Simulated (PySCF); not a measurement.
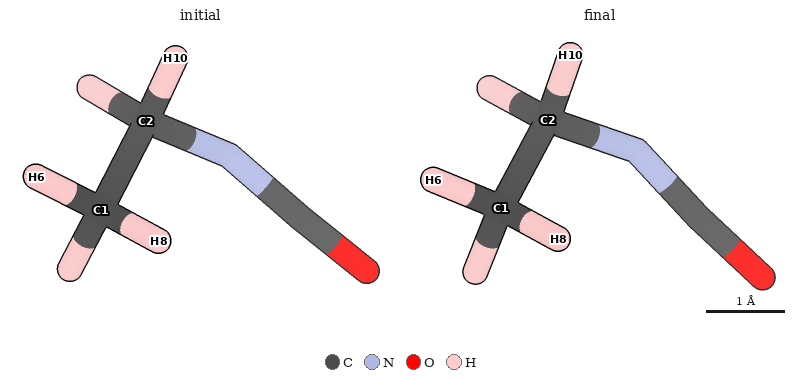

The structure of C₃H₅NO before (left) and after (right) a relaxation, at one scale.

A stick model, seen at a tilt.

The start comes from GFN2-xTB. Its atoms were then displaced at random by about 0.01 Å.

Level of theory: PBE0-D3(BJ)/def2-SVP geometry optimisation, gas phase (PySCF 2.14.0, density-fitted response routines). 

**Describe what moved and what it gained.**

Over 7 geometry steps the energy falls by 0.197 eV. The largest move after the best rigid fit is that of the N atom, 0.13 Å. By element the largest moves are N 0.13 Å, O 0.12 Å, H 0.08 Å, C 0.04 Å. Near-neighbour distances that change, for instance: C–O 1.135 → 1.173 Å, C–H 1.063 → 1.101 Å, C–N 1.224 → 1.196 Å, C–N 1.405 → 1.425 Å. Bond angles that change, for instance: C–C–H 107.3° → 110.4°, N–C–O 172.0° → 174.7°, H–C–H 110.9° → 108.2°. Among other motions, groups turn about C–N by about 20°. Cost: 21 s on 1 thread of Arm Neoverse V1, on a shared host.
